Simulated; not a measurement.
# Gd: geometry relaxation (part 1 of 2)

System: Gd (P6₃/mmc, 2 atoms in the cell).
Method: DFT, PBE, PAW with the program's default frozen-core files, scalar-relativistic, spin-polarised.

The structure was built on a prototype by a generator; it need not be a known phase. Its volume is 0.81 times that of the source entry. It belongs to a series of runs on one base structure; here: hcp relaxed under pressure, PAW files. Figures and captions count atoms from 1; the log counts them from 0 in places.

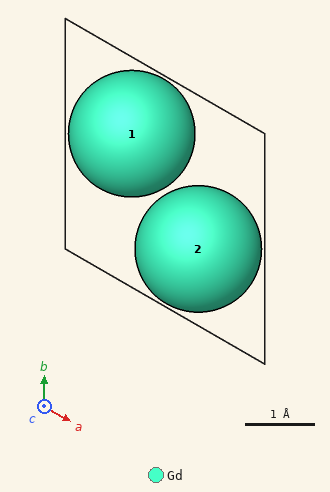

**Figure 1.** The structure as given in the input (spheres-only view of the cell of the calculation, along the c axis; atoms are numbered from 1 in the order of the input). An atom can appear more than once, as a periodic image.

**Results in brief**

```csv
quantity,value
outcome,converged
space group (tolerance 0.01 Å),P6₃/mmc (194)
electrons treated,36
free energy,−18664.2052 eV
Fermi energy,14.976 eV
net moment of the cell,14.91 μB
integrated absolute moment,14.91 μB
pressure,8.81 GPa
final volume,55.28 Å³
largest force (length of the vector) at the end,under 0.001 eV/Å
final cell,"a = 3.413 Å, b = 3.413 Å, c = 5.481 Å, α = 90.00°, β = 90.00°, γ = 120.00°"
hardware,"2 threads of Arm Neoverse V2, 112 GiB of memory available, shared host"
wall time,45 s (CPU time 86 s)
peak memory,0.4 GiB
```

The electronic state found may not be the lowest one. Warnings of the run: another magnetic order may lie lower. The cell was relaxed to the target pressure of the input; what is minimised is then the enthalpy E + pV.

**Input file**
```yaml
crystal:
  lattice:
    - [3.3776531839, 0.0, 0.0]
    - [-1.688826592, 2.9251334624, 0.0]
    - [0.0, 0.0, 5.471798158]
  atoms:
    - { symbol: Gd, position: [0.3333333333, 0.6666666667, 0.25], spin: 7.0 }
    - { symbol: Gd, position: [0.6666666667, 0.3333333333, 0.75], spin: 7.0 }
magnetization:
  spin_polarized: true
kpoints:
  mp_grid: { grid: [13, 13, 7] }
scf:
  occupations: { method: fermi_dirac, width: 0.1 }
hamiltonian:
  xc: pbe
  pseudopotentials: { kind: paw }
output:
  forces: true
  stress: true
  eigenvalues: true
relax:
  f_tol: 0.005
  max_steps: 40
  cell: { p_target: 8.8, stress_tol: 0.03 }
```

Command:
```bash
dft run input.yaml --threads 2 --pin off --max-ram 7168MiB --backend cpu --events-out ev --progress --plain --runs-dir out
```

**Output**
```
Engine: dft, aarch64-unknown-linux-gnu
Pseudopotentials: kind: paw
Pseudopotential: Gd, paw, valence charge 18, recommended cutoff 420 eV (normal), Gd.paw
Functional definition: PBE
  parameter kappa = 0.804
  parameter beta = 0.06672455060314922
  exchange = pbe_x(kappa = kappa, mu = beta*pi^2/3)
  correlation = pbe_c(beta = beta)
Crystal: 2 atoms, lattice volume = 54.062 Å³
Basis set: ecut = 420 eV, 1087 PW (Γ), exchange–correlation on 48×48×80 points (8 copies of the dense FFT grid, shifted against one another)
Bands: 30, of which v1, the nominal top of the filled ones, is band 18 counted from 1 (17 counted from 0)
Symmetry: 24 space group operations
Space group: P63/mmc (ITA 194), of the structure as read, at distance tolerance 3.8e-5 Å
Magnetic group: BNS 194.263 (UNI 1493), of the structure as read, at distance tolerance 3.8e-5 Å
k-points: 84 of 1183
Non-local potential: Gd, projectors of the file, l = 0: 3, l = 1: 2, l = 2: 2, l = 3: 3
PAW form: soft (Blöchl's): semilocal exchange-correlation on the pseudo side does not see the compensation charge
PAW one-centre angular grid: Gd, 590 points (default); XC on 64 Gauss nodes
Initial density: superposition of atomic densities (chi_scale 0.1, normalization cell)
Starting moments: Σ|m| = 14 μB on 2 of 2 sites
Initial wavefunctions: pseudopotential atomic-orbital guess
Functional: x = pbe(κ = 0.804, μ = 0.2195149727645171), c = pbe(β = 0.06672455060314922)
iter 1 solved again at ethr=1.89e-3 eV; its pass at ethr=3.10e-3 eV (dr2=6.79e-1 eV) is discarded
SCF iter   1: F=—  HF=-18663.667400 eV  |F-HF|=—  |Δ(HF+E_count)|=         —  Δρ=3.56e-2 (↑4.89e-3 ↓3.56e-2)  dr2=6.76e-1  dr2_m=1.55e-1  M=14.225 μB ∫|m|=14.225 μB  β_m=0.30  ethr=1.89e-3  ⟨swp⟩=1.0  Hψ=24378  notcnv=0
Mixer restart at iter 1: flushing history
preconditioner: auto → Kerker (q_TF=auto, 2.550 Å⁻¹)  [metal: Δε(μ)=0.003 eV  Ē_g=11.162 eV  σ=0.100 eV  W_gap=0.01  n_scr=22 (ndim 8)  ℏωp=28.6 eV  f_vac=0.000  D(μ)=4.92/eV (n_scr^D=54)]
spin=Collinear: Kerker preconditioning applied to the charge; magnetization (m = ρ↑ − ρ↓) channel mixes plain (no charge-response kernel on spin).
SCF iter   2: F=—  HF=-18663.821464 eV  |F-HF|=—  |Δ(HF+E_count)|=   1.54e-1  Δρ=2.90e-2 (↑5.28e-3 ↓2.90e-2)  dr2=3.89e-1  dr2_m=1.25e-1  M=14.290 μB ∫|m|=14.290 μB  β_m=0.46  ethr=1.88e-3  ⟨swp⟩=2.6  Hψ=7104  notcnv=0
SCF iter   3: F=—  HF=-18664.055617 eV  |F-HF|=—  |Δ(HF+E_count)|=   2.34e-1  Δρ=1.54e-2 (↑4.37e-3 ↓1.54e-2)  dr2=1.87e-1  dr2_m=1.84e-2  M=14.524 μB ∫|m|=14.524 μB  β_m=0.52  ethr=1.08e-3  ⟨swp⟩=3.0  Hψ=10390  notcnv=0
SCF iter   4: F=—  HF=-18664.122068 eV  |F-HF|=—  |Δ(HF+E_count)|=   6.65e-2  Δρ=3.14e-3 (↑1.87e-3 ↓3.14e-3)  dr2=4.15e-3  dr2_m=1.23e-3  M=14.701 μB ∫|m|=14.701 μB  β_m=0.76  ethr=5.21e-4  ⟨swp⟩=2.7  Hψ=10763  notcnv=0
SCF iter   5: F=—  HF=-18664.131105 eV  |F-HF|=—  |Δ(HF+E_count)|=   9.04e-3  Δρ=1.17e-3 (↑1.04e-3 ↓1.17e-3)  dr2=6.25e-4  dr2_m=4.75e-4  M=14.760 μB ∫|m|=14.760 μB  β_m=0.88  ethr=1.15e-5  ⟨swp⟩=2.0  Hψ=9889  notcnv=0
SCF iter   6: F=—  HF=-18664.132685 eV  |F-HF|=—  |Δ(HF+E_count)|=   1.58e-3  Δρ=2.79e-4 (↑2.45e-4 ↓2.79e-4)  dr2=1.84e-5  dr2_m=2.73e-5  M=14.816 μB ∫|m|=14.816 μB  β_m=0.94  ethr=1.74e-6  ⟨swp⟩=2.0  Hψ=8835  notcnv=0
SCF iter   7: F=—  HF=-18664.132836 eV  |F-HF|=—  |Δ(HF+E_count)|=   1.52e-4  Δρ=1.87e-4 (↑1.61e-4 ↓1.87e-4)  dr2=8.03e-6  dr2_m=1.29e-5  M=14.831 μB ∫|m|=14.831 μB  β_m=0.97  ethr=5.11e-8  ⟨swp⟩=2.5  Hψ=8999  notcnv=0
SCF iter   8: F=—  HF=-18664.132942 eV  |F-HF|=—  |Δ(HF+E_count)|=   1.06e-4  Δρ=6.76e-5 (↑2.53e-5 ↓6.76e-5)  dr2=2.85e-6  dr2_m=7.00e-7  M=14.855 μB ∫|m|=14.855 μB  β_m=0.98  ethr=2.23e-8  ⟨swp⟩=3.2  Hψ=9885  notcnv=0
SCF iter   9: F=—  HF=-18664.132948 eV  |F-HF|=—  |Δ(HF+E_count)|=   5.79e-6  Δρ=1.78e-5 (↑1.20e-5 ↓1.78e-5)  dr2=9.48e-8  dr2_m=9.85e-8  M=14.857 μB ∫|m|=14.857 μB  β_m=0.99  ethr=7.91e-9  ⟨swp⟩=2.0  Hψ=8198  notcnv=0
SCF iter  10: F=-18664.132948 eV  HF=-18664.132948 eV  |F-HF|=3.78e-8  |Δ(HF+E_count)|=   5.35e-7  Δρ=1.28e-5 (↑2.57e-6 ↓1.28e-5)  dr2=5.82e-8  dr2_m=2.48e-8  M=14.859 μB ∫|m|=14.859 μB  ethr=2.63e-10  ⟨swp⟩=4.0  Hψ=23991  notcnv=0
SCF 1 converged in 10 iterations: F = -18664.132948 eV  dr2 = 5.82e-8
  greatest PAW one-centre occupation: 1.000 electrons in one spin orbital (limit 2), on the Gd atom at site 1 (counted from 0), in its partial waves of l = 0
relax step   1: F+E_penalty+E_count = -18664.13294821 eV  Δ(F+E_penalty+E_count) = +0.000e0 eV  max|allowed force component| = 9.252e-18 eV/Å  Δτ_max = 0.0000 Å  P = +10.088 GPa  Ω = 54.062 Å³  (10 SCF iters, dr2 threshold 1.00e-7 eV, accepted)
Crystal: 2 atoms, lattice volume = 55.739 Å³
Basis set: ecut = 420 eV, 1099 PW (Γ), exchange–correlation on 48×48×80 points (8 copies of the dense FFT grid, shifted against one another)
Initial density: handed on by an earlier stage of this run
Starting moments: Σ|m| = 14 μB on 2 of 2 sites; this step starts from the density that it was given
Initial wavefunctions: those handed on with the density
iter 1 solved again at ethr=1.75e-5 eV; its pass at ethr=3.10e-3 eV (dr2=6.32e-3 eV) is discarded
SCF iter   1: F=—  HF=-18664.221717 eV  |F-HF|=—  |Δ(HF+E_count)|=         —  Δρ=7.84e-3 (↑4.43e-3 ↓7.84e-3)  dr2=6.71e-3  dr2_m=1.90e-2  M=14.839 μB ∫|m|=14.839 μB  β_m=0.30  ethr=1.75e-5  ⟨swp⟩=1.7  Hψ=28449  notcnv=0
preconditioner: auto → Kerker (q_TF=auto, 2.537 Å⁻¹)  [metal: Δε(μ)=0.006 eV  Ē_g=11.558 eV  σ=0.100 eV  W_gap=0.01  n_scr=22 (ndim 8)  ℏωp=28.1 eV  f_vac=0.000  D(μ)=3.59/eV (n_scr^D=34)]
spin=Collinear: Kerker preconditioning applied to the charge; magnetization (m = ρ↑ − ρ↓) channel mixes plain (no charge-response kernel on spin).
SCF iter   2: F=—  HF=-18664.224661 eV  |F-HF|=—  |Δ(HF+E_count)|=   2.94e-3  Δρ=5.49e-3 (↑3.62e-3 ↓5.49e-3)  dr2=2.17e-3  dr2_m=1.06e-2  M=14.849 μB ∫|m|=14.849 μB  β_m=0.60  ethr=1.75e-5  ⟨swp⟩=2.0  Hψ=6984  notcnv=0
SCF iter   3: F=—  HF=-18664.229080 eV  |F-HF|=—  |Δ(HF+E_count)|=   4.42e-3  Δρ=1.16e-3 (↑4.62e-4 ↓1.16e-3)  dr2=4.57e-4  dr2_m=2.98e-4  M=14.876 μB ∫|m|=14.876 μB  β_m=0.56  ethr=6.02e-6  ⟨swp⟩=2.0  Hψ=9199  notcnv=0
SCF iter   4: F=—  HF=-18664.229078 eV  |F-HF|=—  |Δ(HF+E_count)|=   1.51e-6  Δρ=2.54e-4 (↑2.50e-4 ↓2.54e-4)  dr2=1.56e-5  dr2_m=2.42e-5  M=14.889 μB ∫|m|=14.889 μB  β_m=0.78  ethr=1.27e-6  ⟨swp⟩=2.3  Hψ=8931  notcnv=0
SCF iter   5: F=—  HF=-18664.229254 eV  |F-HF|=—  |Δ(HF+E_count)|=   1.76e-4  Δρ=1.71e-4 (↑1.20e-4 ↓1.71e-4)  dr2=5.93e-6  dr2_m=8.62e-6  M=14.906 μB ∫|m|=14.906 μB  β_m=0.89  ethr=4.32e-8  ⟨swp⟩=2.1  Hψ=9092  notcnv=0
SCF iter   6: F=—  HF=-18664.229317 eV  |F-HF|=—  |Δ(HF+E_count)|=   6.26e-5  Δρ=7.85e-5 (↑5.48e-5 ↓7.85e-5)  dr2=2.23e-6  dr2_m=1.86e-6  M=14.918 μB ∫|m|=14.918 μB  β_m=0.94  ethr=1.65e-8  ⟨swp⟩=2.4  Hψ=9251  notcnv=0
SCF iter   7: F=—  HF=-18664.229332 eV  |F-HF|=—  |Δ(HF+E_count)|=   1.54e-5  Δρ=2.18e-5 (↑1.61e-5 ↓2.18e-5)  dr2=2.22e-7  dr2_m=1.53e-7  M=14.925 μB ∫|m|=14.925 μB  β_m=0.97  ethr=6.19e-9  ⟨swp⟩=2.5  Hψ=9344  notcnv=0
SCF iter   8: F=—  HF=-18664.229334 eV  |F-HF|=—  |Δ(HF+E_count)|=   1.25e-6  Δρ=4.83e-6 (↑2.47e-6 ↓4.83e-6)  dr2=1.46e-8  dr2_m=5.33e-9  M=14.927 μB ∫|m|=14.927 μB  β_m=0.99  ethr=6.17e-10  ⟨swp⟩=3.1  Hψ=9833  notcnv=0
SCF iter   9: F=-18664.229334 eV  HF=-18664.229334 eV  |F-HF|=6.35e-9  |Δ(HF+E_count)|=   4.58e-8  Δρ=4.35e-6 (↑6.25e-7 ↓4.35e-6)  dr2=1.05e-8  dr2_m=2.16e-9  M=14.927 μB ∫|m|=14.927 μB  ethr=4.06e-11  ⟨swp⟩=3.1  Hψ=18936  notcnv=0
SCF 2 converged in 9 iterations: F = -18664.229334 eV  dr2 = 1.05e-8
relax step   2: F+E_penalty+E_count = -18664.22933359 eV  Δ(F+E_penalty+E_count) = -9.639e-2 eV  max|allowed force component| = 3.990e-17 eV/Å  Δτ_max = 0.0000 Å  P = +8.330 GPa  Ω = 55.739 Å³  energy of the carried Pulay correction = -4.489e-4 eV  (9 SCF iters, dr2 threshold 2.00e-7 eV, accepted)
Crystal: 2 atoms, lattice volume = 55.297 Å³
iter 1 solved again at ethr=1.12e-6 eV; its pass at ethr=3.10e-3 eV (dr2=4.02e-4 eV) is discarded
SCF iter   1: F=—  HF=-18664.205416 eV  |F-HF|=—  |Δ(HF+E_count)|=         —  Δρ=2.02e-3 (↑1.14e-3 ↓2.02e-3)  dr2=4.42e-4  dr2_m=1.25e-3  M=14.932 μB ∫|m|=14.932 μB  β_m=0.65  ethr=1.12e-6  ⟨swp⟩=2.0  Hψ=25884  notcnv=0
preconditioner: auto → Kerker (q_TF=auto, 2.540 Å⁻¹)  [metal: Δε(μ)=0.016 eV  Ē_g=11.547 eV  σ=0.100 eV  W_gap=0.04  n_scr=22 (ndim 8)  ℏωp=28.2 eV  f_vac=0.000  D(μ)=3.42/eV (n_scr^D=34)]
spin=Collinear: Kerker preconditioning applied to the charge; magnetization (m = ρ↑ − ρ↓) channel mixes plain (no charge-response kernel on spin).
SCF iter   2: F=—  HF=-18664.205807 eV  |F-HF|=—  |Δ(HF+E_count)|=   3.91e-4  Δρ=7.15e-4 (↑7.15e-4 ↓7.06e-4)  dr2=5.69e-6  dr2_m=2.54e-4  M=14.926 μB ∫|m|=14.926 μB  β_m=0.60  ethr=1.12e-6  ⟨swp⟩=2.0  Hψ=7661  notcnv=0
SCF iter   3: F=—  HF=-18664.205871 eV  |F-HF|=—  |Δ(HF+E_count)|=   6.48e-5  Δρ=3.37e-4 (↑1.68e-4 ↓3.37e-4)  dr2=2.48e-5  dr2_m=3.10e-5  M=14.922 μB ∫|m|=14.922 μB  β_m=0.61  ethr=1.58e-8  ⟨swp⟩=2.9  Hψ=10771  notcnv=0
SCF iter   4: F=—  HF=-18664.205886 eV  |F-HF|=—  |Δ(HF+E_count)|=   1.45e-5  Δρ=6.14e-5 (↑6.14e-5 ↓6.05e-5)  dr2=9.46e-7  dr2_m=1.47e-6  M=14.918 μB ∫|m|=14.918 μB  β_m=0.81  ethr=1.58e-8  ⟨swp⟩=2.0  Hψ=9016  notcnv=0
SCF iter   5: F=—  HF=-18664.205897 eV  |F-HF|=—  |Δ(HF+E_count)|=   1.10e-5  Δρ=4.63e-5 (↑2.62e-5 ↓4.63e-5)  dr2=7.83e-7  dr2_m=4.82e-7  M=14.914 μB ∫|m|=14.914 μB  β_m=0.90  ethr=2.63e-9  ⟨swp⟩=2.1  Hψ=9002  notcnv=0
SCF iter   6: F=—  HF=-18664.205901 eV  |F-HF|=—  |Δ(HF+E_count)|=   4.22e-6  Δρ=1.64e-5 (↑9.46e-6 ↓1.64e-5)  dr2=1.75e-7  dr2_m=2.67e-8  M=14.910 μB ∫|m|=14.910 μB  β_m=0.91  ethr=2.18e-9  ⟨swp⟩=2.5  Hψ=9199  notcnv=0
SCF iter   7: F=—  HF=-18664.205901 eV  |F-HF|=—  |Δ(HF+E_count)|=   3.94e-8  Δρ=4.95e-6 (↑3.69e-6 ↓4.95e-6)  dr2=9.05e-9  dr2_m=8.00e-9  M=14.909 μB ∫|m|=14.909 μB  β_m=0.96  ethr=4.86e-10  ⟨swp⟩=2.1  Hψ=8993  notcnv=0
SCF iter   8: F=-18664.205901 eV  HF=-18664.205901 eV  |F-HF|=1.06e-8  |Δ(HF+E_count)|=   6.13e-8  Δρ=4.95e-6 (↑4.47e-7 ↓4.95e-6)  dr2=1.21e-8  dr2_m=2.85e-9  M=14.909 μB ∫|m|=14.909 μB  ethr=2.51e-11  ⟨swp⟩=2.2  Hψ=17673  notcnv=0
SCF 3 converged in 8 iterations: F = -18664.205901 eV  dr2 = 1.21e-8
relax step   3: F+E_penalty+E_count = -18664.20590129 eV  Δ(F+E_penalty+E_count) = +2.343e-2 eV  max|allowed force component| = 2.718e-17 eV/Å  Δτ_max = 0.0000 Å  P = +8.781 GPa  Ω = 55.297 Å³  energy of the carried Pulay correction = -3.322e-4 eV  (8 SCF iters, dr2 threshold 2.00e-7 eV, accepted)
Crystal: 2 atoms, lattice volume = 55.278 Å³
iter 1 solved again at ethr=3.36e-9 eV; its pass at ethr=3.10e-3 eV (dr2=1.21e-6 eV) is discarded
```
